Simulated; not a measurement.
# 2H-WSSe monolayer in a perpendicular field

What dipole does a perpendicular field induce in the 2H-WSSe monolayer, and does the gap follow? A positive field points along +c.

Method: plane-wave DFT, PBE-D3(BJ), built-in PAW (set soft_1); PAW set soft_1.

## 1. The structure

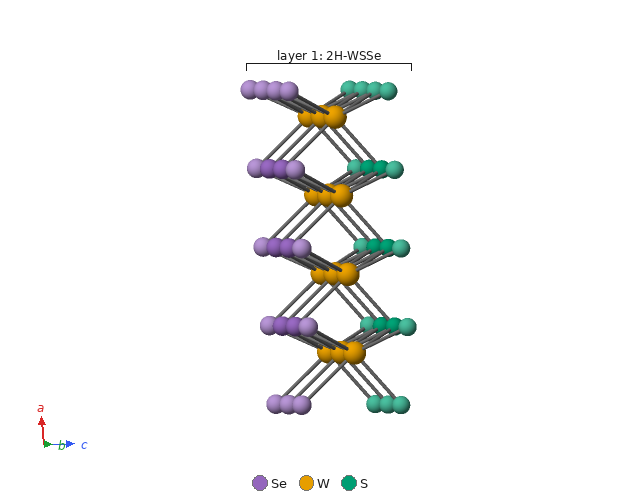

The starting structure, seen from the side, with the c axis across the page (selenium purple, tungsten orange, sulfur teal). 3×2×1 cells are drawn. Some periodic images of atoms are drawn too.

The cell holds 3 atoms: 1 Se, 1 W and 1 S. Its edges and angles: a = 3.250 Å, b = 3.250 Å, c = 38.205 Å, α = 90.0°, β = 90.0°, γ = 120.0°. Vacuum lies along c.

## 2. Relaxing the slab

The starting cell is a guess, so the in-plane lattice and the atoms are relaxed first, with the slab cut off from its images along the normal.

File input.yaml:

```yaml
crystal:
  lattice:
    - [3.25, 0.0, 0.0]
    - [-1.625, 2.8145825623, 0.0]
    - [0.0, 0.0, 38.2048128075]
  atoms:
    - { symbol: Se, position: [0.3333333333, 0.6666666667, 0.4528225302] }
    - { symbol: W, position: [0.0, 0.0, 0.5028350755] }
    - { symbol: S, position: [0.3333333333, 0.6666666667, 0.5471774698] }
  periodic: [true, true, false]
kpoints:
  mp_grid: { grid: [12, 12, 1] }
hamiltonian:
  xc: pbe
  dispersion: d3bj
  pseudopotentials: { kind: paw, paw: { folder: soft_1 } }
scf:
  occupations: { method: fermi_dirac, width: 0.05 }
  convergence: { dr2_threshold: 1.0e-09 }
relax:
  f_tol: 0.004
  max_steps: 90
  cell: {}
output:
  write_potential: true
  write_density: true
  volumetric_format: npy
```

Launch:

```console
$ dft run input.yaml --threads 2 --pin off --max-ram 3072MiB --backend cpu --events-out ev --progress --plain --runs-dir out
```

Numbers of over 12 decimals in the logs are rounded to 6 here.

What it wrote:

```text
Warning: relax.cell: scf.convergence.dr2_threshold = 1e-9 eV is looser than the 1.62082495149e-10 eV advised for a relaxation that steers and ends on the stress (1e-10 eV for each atom of the cell: 3, times the square of relax.cell.stress_2d_tol = 0.05 N/m over 13.6 Å (the atoms' height at the walk's start and 5 Å past either face), 3.675e-2 GPa, over a crystal's default 0.05). What an SCF threshold leaves in a stress goes as its square root, and in the free energy as the threshold itself, and one threshold admits the most on a small cell: [figures from the program's tests cut] Set scf.convergence.dr2_threshold to 1.62082495149e-10 eV or tighter. [rest of the remark cut]
Engine: dft, aarch64-unknown-linux-gnu
Pseudopotentials: kind: paw
Pseudopotential: Se, paw, valence charge 16, recommended cutoff 420 eV (normal), soft_1/Se.paw
Pseudopotential: W, paw, valence charge 14, recommended cutoff 420 eV (normal), soft_1/W.paw
Pseudopotential: S, paw, valence charge 6, recommended cutoff 420 eV (normal), soft_1/S.paw
Functional definition: PBE
  parameter kappa = 0.804
  parameter beta = 0.066725
  exchange = pbe_x(kappa = kappa, mu = beta*pi^2/3)
  correlation = pbe_c(beta = beta)
Crystal: 3 atoms, lattice volume = 349.474 Å³
Basis set: ecut = 420 eV, 6943 PW (Γ), exchange–correlation on 48×48×512 points (8 copies of the dense FFT grid, shifted against one another)
Bands: 22, of which v1, the nominal top of the filled ones, is band 18 counted from 1 (17 counted from 0)
Symmetry: 6 space group operations
Space group: P3m1 (ITA 156), of the structure as read, at distance tolerance 7.0e-5 Å
k-points: 19 of 144 (time reversal used)
Non-local potential: Se, projectors of the file, l = 0: 2, l = 1: 2, l = 2: 3, l = 3: 1
Non-local potential: W, projectors of the file, l = 0: 3, l = 1: 2, l = 2: 2, l = 3: 1
Non-local potential: S, projectors of the file, l = 0: 2, l = 1: 2, l = 2: 1
PAW form: soft (Blöchl's): semilocal exchange-correlation on the pseudo side does not see the compensation charge
PAW one-centre angular grid: Se, 590 points (default); XC on 64 Gauss nodes
PAW one-centre angular grid: W, 590 points (default); XC on 64 Gauss nodes
PAW one-centre angular grid: S, 110 points (default); XC on 64 Gauss nodes
Initial density: superposition of atomic densities (neutral atoms: chi_scale 0, normalization atom)
Initial wavefunctions: pseudopotential atomic-orbital guess
Functional: x = pbe(κ = 0.804, μ = 0.219515), c = pbe(β = 0.066725)
SCF iter   1: F=—  HF=-16759.955008 eV  |F-HF|=—  |Δ(HF+E_count)|=         —  Δρ=1.67e-2  dr2=1.68e0  ethr=3.10e-3  ⟨swp⟩=17.2  Hψ=3606  notcnv=0
preconditioner: auto → Resta (q_TF=auto, 1.868 Å⁻¹)  ε∞=2.1  [insulator: Δε(μ)=1.327 eV  Ē_g=8.055 eV  σ=0.050 eV  W_gap=1.00  n_scr=22 (ndim 8)  ℏωp=8.4 eV  f_vac=0.798  D(μ)=0.00/eV (n_scr^D=0)  ε∞_Penn≈2.1  vacuum switching on, ρ_ref=4.7e-3 e/Å³]
SCF iter   2: F=—  HF=-16759.797123 eV  |F-HF|=—  |Δ(HF+E_count)|=   1.58e-1  Δρ=1.01e-2  dr2=2.92e0  ethr=3.10e-3  ⟨swp⟩=4.4  Hψ=1008  notcnv=0
SCF iter   3: F=—  HF=-16759.686015 eV  |F-HF|=—  |Δ(HF+E_count)|=   1.11e-1  Δρ=7.41e-3  dr2=1.59e0  ethr=3.10e-3  ⟨swp⟩=4.1  Hψ=774  notcnv=0
SCF iter   4: F=—  HF=-16759.593945 eV  |F-HF|=—  |Δ(HF+E_count)|=   9.21e-2  Δρ=5.53e-3  dr2=3.00e-1  ethr=3.10e-3  ⟨swp⟩=2.0  Hψ=670  notcnv=0
SCF iter   5: F=—  HF=-16759.560829 eV  |F-HF|=—  |Δ(HF+E_count)|=   3.31e-2  Δρ=2.26e-3  dr2=3.14e-2  ethr=8.33e-4  ⟨swp⟩=3.1  Hψ=666  notcnv=0
SCF iter   6: F=—  HF=-16759.560877 eV  |F-HF|=—  |Δ(HF+E_count)|=   4.78e-5  Δρ=7.28e-4  dr2=5.48e-3  ethr=8.71e-5  ⟨swp⟩=3.2  Hψ=828  notcnv=0
SCF iter   7: F=—  HF=-16759.560401 eV  |F-HF|=—  |Δ(HF+E_count)|=   4.76e-4  Δρ=1.98e-4  dr2=2.02e-4  ethr=1.52e-5  ⟨swp⟩=2.4  Hψ=636  notcnv=0
SCF iter   8: F=—  HF=-16759.560386 eV  |F-HF|=—  |Δ(HF+E_count)|=   1.54e-5  Δρ=3.85e-5  dr2=6.35e-6  ethr=5.62e-7  ⟨swp⟩=3.5  Hψ=922  notcnv=0
SCF iter   9: F=—  HF=-16759.560402 eV  |F-HF|=—  |Δ(HF+E_count)|=   1.57e-5  Δρ=1.53e-5  dr2=1.04e-6  ethr=1.76e-8  ⟨swp⟩=3.5  Hψ=907  notcnv=0
SCF iter  10: F=—  HF=-16759.560402 eV  |F-HF|=—  |Δ(HF+E_count)|=   4.34e-7  Δρ=3.33e-6  dr2=4.30e-8  ethr=2.88e-9  ⟨swp⟩=3.1  Hψ=911  notcnv=0
SCF iter  11: F=—  HF=-16759.560402 eV  |F-HF|=—  |Δ(HF+E_count)|=   4.15e-9  Δρ=7.04e-7  dr2=2.20e-9  ethr=1.19e-10  ⟨swp⟩=4.1  Hψ=1045  notcnv=0
SCF iter  12: F=—  HF=-16759.560402 eV  |F-HF|=—  |Δ(HF+E_count)|=   3.85e-9  Δρ=2.79e-7  dr2=1.79e-9  ethr=2.78e-12  ⟨swp⟩=13.3  Hψ=3352  notcnv=0
SCF iter  13: F=—  HF=-16759.560402 eV  |F-HF|=—  |Δ(HF+E_count)|=  9.90e-10  Δρ=3.06e-7  dr2=3.91e-9  ethr=4.96e-12  ⟨swp⟩=2.0  Hψ=545  notcnv=0
SCF iter  14: F=-16759.560402 eV  HF=-16759.560402 eV  |F-HF|=2.04e-10  |Δ(HF+E_count)|=  2.47e-10  Δρ=4.06e-8  dr2=3.68e-12  ethr=2.78e-12  ⟨swp⟩=9.7  Hψ=2723  notcnv=0
SCF 1 converged in 14 iterations: F = -16759.560402 eV  dr2 = 3.68e-12
  greatest PAW one-centre occupation: 1.000 electrons in one spin orbital (limit 2), on the Se atom at site 0 (counted from 0), in its partial waves of l = 2
relax step   1: F+E_penalty+E_count = -16759.56040210 eV  Δ(F+E_penalty+E_count) = +0.000e0 eV  max|allowed force component| = 2.696e0 eV/Å  Δτ_max = 0.0000 Å  P = -6.502 N/m  Ω = 349.474 Å³  fix = [c, alpha, beta]  reactions: c +0.000 N/m  (14 SCF iters, accepted)
Crystal: 3 atoms, lattice volume = 346.526 Å³
Basis set: ecut = 420 eV, 6907 PW (Γ), exchange–correlation on 48×48×512 points (8 copies of the dense FFT grid, shifted against one another)
Initial density: handed on by an earlier stage of this run
Initial wavefunctions: those handed on with the density
iter 1 solved again at ethr=6.82e-4 eV; its pass at ethr=3.10e-3 eV (dr2=2.45e-1 eV) is discarded
SCF iter   1: F=—  HF=-16760.115792 eV  |F-HF|=—  |Δ(HF+E_count)|=         —  Δρ=6.32e-3  dr2=2.48e-1  ethr=6.82e-4  ⟨swp⟩=2.2  Hψ=3939  notcnv=0
preconditioner: auto → Resta (q_TF=auto, 1.871 Å⁻¹)  ε∞=2.0  [insulator: Δε(μ)=1.639 eV  Ē_g=8.422 eV  σ=0.050 eV  W_gap=1.00  n_scr=22 (ndim 8)  ℏωp=8.5 eV  f_vac=0.814  D(μ)=0.00/eV (n_scr^D=0)  ε∞_Penn≈2.0  vacuum switching on, ρ_ref=5.1e-3 e/Å³]
SCF iter   2: F=—  HF=-16760.105393 eV  |F-HF|=—  |Δ(HF+E_count)|=   1.04e-2  Δρ=4.41e-3  dr2=2.14e-1  ethr=6.82e-4  ⟨swp⟩=3.8  Hψ=798  notcnv=0
SCF iter   3: F=—  HF=-16760.074003 eV  |F-HF|=—  |Δ(HF+E_count)|=   3.14e-2  Δρ=1.99e-3  dr2=1.40e-2  ethr=5.95e-4  ⟨swp⟩=3.0  Hψ=765  notcnv=0
SCF iter   4: F=—  HF=-16760.077570 eV  |F-HF|=—  |Δ(HF+E_count)|=   3.57e-3  Δρ=1.26e-3  dr2=5.04e-2  ethr=3.88e-5  ⟨swp⟩=3.9  Hψ=976  notcnv=0
[...]
preconditioner: auto → Resta (q_TF=auto, 1.873 Å⁻¹)  ε∞=2.0  [insulator: Δε(μ)=1.794 eV  Ē_g=8.521 eV  σ=0.050 eV  W_gap=1.00  n_scr=22 (ndim 8)  ℏωp=8.5 eV  f_vac=0.811  D(μ)=0.00/eV (n_scr^D=0)  ε∞_Penn≈2.0  vacuum switching on, ρ_ref=5.3e-3 e/Å³]
SCF iter   2: F=—  HF=-16760.088227 eV  |F-HF|=—  |Δ(HF+E_count)|=   1.55e-4  Δρ=5.18e-4  dr2=7.70e-3  ethr=7.37e-6  ⟨swp⟩=3.3  Hψ=771  notcnv=0  recentre
SCF iter   3: F=—  HF=-16760.087700 eV  |F-HF|=—  |Δ(HF+E_count)|=   5.27e-4  Δρ=4.25e-4  dr2=1.17e-3  ethr=7.37e-6  ⟨swp⟩=2.5  Hψ=638  notcnv=0
SCF iter   4: F=—  HF=-16760.087556 eV  |F-HF|=—  |Δ(HF+E_count)|=   1.43e-4  Δρ=1.02e-4  dr2=2.27e-5  ethr=3.26e-6  ⟨swp⟩=2.6  Hψ=602  notcnv=0
SCF iter   5: F=—  HF=-16760.087580 eV  |F-HF|=—  |Δ(HF+E_count)|=   2.36e-5  Δρ=4.48e-5  dr2=1.11e-5  ethr=6.31e-8  ⟨swp⟩=3.6  Hψ=964  notcnv=0
SCF iter   6: F=—  HF=-16760.087580 eV  |F-HF|=—  |Δ(HF+E_count)|=   3.95e-7  Δρ=2.15e-5  dr2=1.55e-6  ethr=3.07e-8  ⟨swp⟩=2.9  Hψ=647  notcnv=0
SCF iter   7: F=—  HF=-16760.087579 eV  |F-HF|=—  |Δ(HF+E_count)|=   1.26e-6  Δρ=6.45e-6  dr2=1.60e-7  ethr=4.32e-9  ⟨swp⟩=4.0  Hψ=1040  notcnv=0
SCF iter   8: F=—  HF=-16760.087579 eV  |F-HF|=—  |Δ(HF+E_count)|=   1.61e-8  Δρ=2.29e-6  dr2=1.29e-8  ethr=4.45e-10  ⟨swp⟩=3.7  Hψ=955  notcnv=0
SCF iter   9: F=-16760.087579 eV  HF=-16760.087579 eV  |F-HF|=4.55e-9  |Δ(HF+E_count)|=   1.79e-8  Δρ=4.95e-7  dr2=9.05e-10  ethr=2.78e-12  ⟨swp⟩=11.4  Hψ=3936  notcnv=0
SCF 3 converged in 9 iterations: F = -16760.087579 eV  dr2 = 9.05e-10
  Residual-converged pass: ⟨swp⟩=1.1  Hψ=496  notcnv=0  max |occ|·‖R‖ = 7.0e-9 eV (tolerance 1.0e-8 eV)  dr2=9.05e-10  dr2_onsite=1.10e-10  max |Δocc| = 1.7e-20
relax step   3: F+E_penalty+E_count = -16760.08757907 eV  Δ(F+E_penalty+E_count) = -1.460e-2 eV  max|allowed force component| = 6.415e-2 eV/Å  Δτ_max = 0.0205 Å  P = -0.175 N/m  Ω = 343.621 Å³  energy of the carried Pulay correction = +2.051e-4 eV  fix = [c, alpha, beta]  reactions: c +0.000 N/m  (9 SCF iters, accepted)
[...]
relax step   4: F+E_penalty+E_count = -16760.08775445 eV  Δ(F+E_penalty+E_count) = -1.754e-4 eV  max|allowed force component| = 1.326e-2 eV/Å  Δτ_max = 0.0030 Å  P = +0.050 N/m  Ω = 343.236 Å³  energy of the carried Pulay correction = +2.187e-4 eV  fix = [c, alpha, beta]  reactions: c +0.000 N/m  (8 SCF iters, accepted)
[...]
relax step   5: F+E_penalty+E_count = -16760.08776002 eV  Δ(F+E_penalty+E_count) = -5.571e-6 eV  max|allowed force component| = 1.077e-3 eV/Å  Δτ_max = 0.0005 Å  P = +0.000 N/m  Ω = 343.336 Å³  energy of the carried Pulay correction = +2.151e-4 eV  fix = [c, alpha, beta]  reactions: c +0.000 N/m  (6 SCF iters, accepted)
Initial wavefunctions: pseudopotential atomic-orbital guess (no wavefunctions were taken with the density)
iter 1 solved again at ethr=4.15e-7 eV; its pass at ethr=3.10e-3 eV (dr2=1.49e-4 eV) is discarded
SCF iter   1: F=—  HF=-16760.087479 eV  |F-HF|=—  |Δ(HF+E_count)|=         —  Δρ=1.23e-5  dr2=9.74e-8  ethr=4.15e-7  ⟨swp⟩=6.2  Hψ=5627  notcnv=0
eigensolver tolerance schedule: the retry pair's looser diagonalisation over-reported the residual by 1533.20 of it (diagonalisation noise at 0.26 of the residual, at the tolerance the schedule requests for it); recorded, not acted on — ethr = c·dr2/N_el stays at c = 1.0e-1
SCF iter   2: F=—  HF=-16760.087498 eV  |F-HF|=—  |Δ(HF+E_count)|=   1.89e-5  Δρ=6.42e-6  dr2=4.96e-8  ethr=2.71e-10  ⟨swp⟩=5.4  Hψ=1431  notcnv=0
SCF iter   3: F=—  HF=-16760.087498 eV  |F-HF|=—  |Δ(HF+E_count)|=   2.18e-8  Δρ=3.15e-6  dr2=5.47e-8  ethr=1.38e-10  ⟨swp⟩=3.3  Hψ=716  notcnv=0
SCF iter   4: F=—  HF=-16760.087498 eV  |F-HF|=—  |Δ(HF+E_count)|=  4.91e-10  Δρ=1.07e-6  dr2=2.11e-8  ethr=1.38e-10  ⟨swp⟩=2.6  Hψ=549  notcnv=0
SCF iter   5: F=—  HF=-16760.087498 eV  |F-HF|=—  |Δ(HF+E_count)|=   1.11e-9  Δρ=5.62e-7  dr2=3.52e-9  ethr=5.87e-11  ⟨swp⟩=2.8  Hψ=575  notcnv=0
SCF iter   6: F=-16760.087498 eV  HF=-16760.087498 eV  |F-HF|=3.27e-10  |Δ(HF+E_count)|=  2.91e-10  Δρ=2.74e-7  dr2=3.19e-10  ethr=2.78e-12  ⟨swp⟩=14.2  Hψ=3700  notcnv=0
SCF 6 converged in 6 iterations: F = -16760.087498 eV  dr2 = 3.19e-10
relax step   6: F+E_penalty+E_count = -16760.08749802 eV  Δ(F+E_penalty+E_count) = +2.620e-4 eV  max|allowed force component| = 9.213e-4 eV/Å  Δτ_max = 0.0000 Å  P = +0.004 N/m  Ω = 343.336 Å³  fix = [c, alpha, beta]  reactions: c +0.000 N/m  stress off target by 4.45e-3 N/m on what of the cell is left free  SCF on the basis re-selected at this cell (its energy is not comparable with the rows above)  (6 SCF iters)
basis re-selected at this cell: Δ(F+E_penalty+E_count) = +2.620e-4 eV, ΔP = +0.004 N/m vs the last step (what re-selecting the basis moved, of the pressure what is left beyond the Pulay correction that the steps carried, after the strain that the cell walked since its last selection, with what the two solves' SCF thresholds leave and, on support functions, any second-order correction that the steps lacked; it is no m [...]
WARN: The output density's exchange-correlation potential varies sharply where the density is thin. Do not read a vacuum level from v_tot or v_xc, or from such a field of the output density. On a cell that repeats whose density bears no net charge and no dipole along the vacuum's axis use v_es (v_loc + v_h of the components); under efield.dipole_correction with no amplitude use v_es + v_field, which holds any externa [...]
SCF converged after 6 iterations
Free energy (F): -16760.087498 eV
Harris-Foulkes:  -16760.087498 eV  (|F-HF|=3.27e-10)
Internal energy: -16760.087498 eV  (E = F + TS)
E sigma→0 (E₀):  -16760.087498 eV
Fermi energy:    -4.526867 eV
--- Per-component energies (eV) ---
  E_band       = -1141.875432
  E_kinetic    = 639.199700
  E_local      = -108506.528057  (includes V_loc(G=0)·N_el)
  E_nonlocal   = -345.130124
  E_hartree    = 53917.566639
  E_xc         = -442.231666
  E_vxc        = -405.206080  (∫ρ·V_xc dr)
  E_paw        = -11316.022758  (= ΣΔE_a)
  E_vpaw       = -359.344920  (= ΣTr[D̂ρ^β])
  E_aug_tail   = -0.000218  (compensation charges beyond the density's cutoff)
  E_ewald      = 49294.030274
  E_disp       = -0.971289  (pairwise vdW)
  E_smearing   = -0.000000  (= −TS)
  E_closure    = -0.000000  (closes the sum)
  Σ components = -16760.087498   (vs F -16760.087498, Δ=0.00e0)
--- Forces (eV/Å), atoms counted from 1 ---
  atom   1  Se     0.00000000    -0.00000000     0.00060572
  atom   2  W      0.00000000     0.00000000     0.00031811
  atom   3  S      0.00000000     0.00000000    -0.00092006
  max |Σ_I F_I| component: 3.78e-6 eV/Å
--- 2D stress c σ (N/m, compression-positive) ---
        0.004449       0.000000      -0.000000
        0.000000       0.004449      -0.000000
       -0.000000      -0.000000       0.000000
  P = ½ c Tr σ = 0.0044 N/m
--- Band table (eV; the first three rows and the last of 19) ---
  k-point 0: bands = [... 14 lower, -7.7015, -6.6052, -6.6052, -5.5443, -2.4167, -2.4167, -2.1752, -2.1752]
  k-point 1: bands = [... 14 lower, -7.8370, -6.7592, -6.6422, -5.5787, -2.6232, -2.5314, -2.3703, -2.1497]
  k-point 2: bands = [... 14 lower, -7.8159, -7.0250, -6.8239, -5.7926, -3.2021, -2.6172, -2.5804, -1.7345]
  k-point 18: bands = [... 14 lower, -9.1918, -8.6926, -7.7693, -5.3921, -3.5786, -2.3271, -1.5750, -0.0565]
  the weakly bound empty levels are not read free of the cell's end (no_gap_told)
--- Relaxed structure (5 steps of the walk, 5 accepted, 1 SCFs on fresh bases) ---
  F+E_penalty+E_count = -16760.08749802 eV   max|allowed force component| = 9.213e-4 eV/Å   (the final SCF, on the basis selected at the relaxed cell)
  cell:  # Å, volume = 343.3363 Å³
    - [3.221332, 0.0, 0]
    - [-1.610666, 2.789755, 0]
    - [0, 0, 38.2048128075]
  atoms:
    - { symbol: Se, position: [0.333333, 0.666667, 0.457502] }
    - { symbol: W, position: [0, -3.700743415524894e-17, 0.502476] }
    - { symbol: S, position: [0.333333, 0.666667, 0.542857] }
```

It took 52 s on 2 threads of Arm Neoverse V1, shared host; peak memory 0.59 GiB; 1.7 min of CPU time.

Step by step:

```csv
step,energy less that of the first step (eV),largest force component (eV/Å),volume (Å³)
1,0.0000,2.6957,349.47
2,-0.5126,0.8753,346.53
3,-0.5272,0.0641,343.62
4,-0.5274,0.0133,343.24
5,-0.5274,0.0011,343.34
6*,-0.5271,0.0009,343.34
```

Relaxation steps marked * repeat the geometry before them on a plane-wave basis chosen anew for their cell, so energy and pressure can jump there.

The run keeps the 6 symmetry operations that it works with, so distortions that break them were not tested.

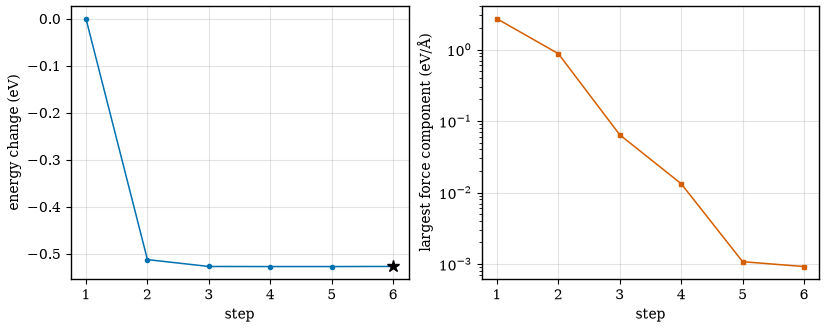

Energy and largest force along the relaxation. Stars mark steps on a basis chosen anew.

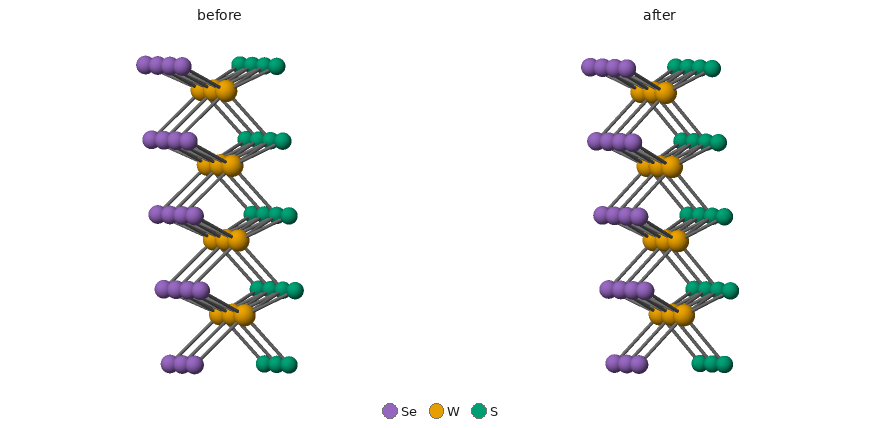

Before and after, at one scale.

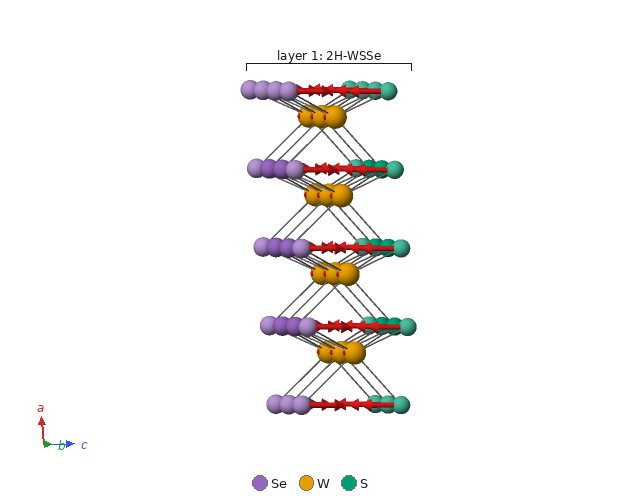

Displacements in the relaxation, exaggerated, measured against the changing cell; the longest in the cell stands for 0.18 Å. 3×2×1 cells are drawn. Some periodic images of atoms are drawn too.

```csv
cell as run,before,after,change
a (Å),3.250,3.221,-0.9 %
b (Å),3.250,3.221,-0.9 %
```

The atoms that moved most (Å, along periodic axes as changes of fractional coordinates times the final cell, across vacuum about the mean position):

```csv
atom,dx,dy,dz,length
Se1,0.000,0.000,0.179,0.179
S3,0.000,0.000,-0.165,0.165
W2,0.000,0.000,-0.014,0.014
```

Final coordinates:

```cif
data_structure
_symmetry_space_group_name_H-M 'P 1'
_symmetry_Int_Tables_number 1
_cell_length_a 3.2213
_cell_length_b 3.2213
_cell_length_c 38.2048
_cell_angle_alpha 90.000
_cell_angle_beta 90.000
_cell_angle_gamma 120.000
_cell_volume 343.34
loop_
_atom_site_label
_atom_site_type_symbol
_atom_site_fract_x
_atom_site_fract_y
_atom_site_fract_z
_atom_site_occupancy
Se1 Se 0.33333 0.66667 0.45750 1
W2 W 0.00000 0.00000 0.50248 1
S3 S 0.33333 0.66667 0.54286 1
```

The lattice constant a goes from 3.250 to 3.221 Å.

[end of part 1 of 2]

[Logs are printed without paths, hosts, clocks, repeated set-up lines and the standing remarks that a program may print on its own settings, such as how far it seeks lower states.]

[Hosts, paths, dates, database ids (printed as entryN), source tags and the programs' standing remarks are cut or masked in the printed files.]

[Maps of the electrostatic potential energy from the program leave out the sawtooth potential of an applied field or a dipole correction, so their vacuum need not be flat; planar profiles and work functions include it.]
